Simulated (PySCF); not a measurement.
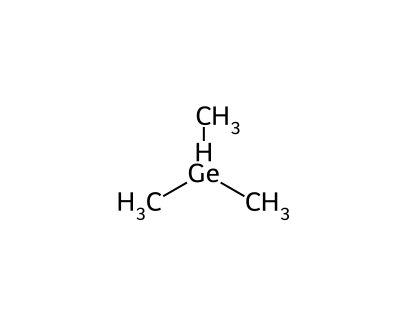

The picture comes from a calculation with PySCF.

Skeletal drawing of a molecule.

### Transcribe the drawing into SMILES.

[CH3][GeH]([CH3])[CH3]

### Give the formula, hydrogens included.

C3H10Ge.

Time and hardware: the PBE0-D3(BJ)/def2-SVP geometry optimisation behind this (14 atoms in its input) needed 60 s of wall time on one thread of Arm Neoverse N1, with a peak memory of 0.47 GiB. The host was shared with other jobs.
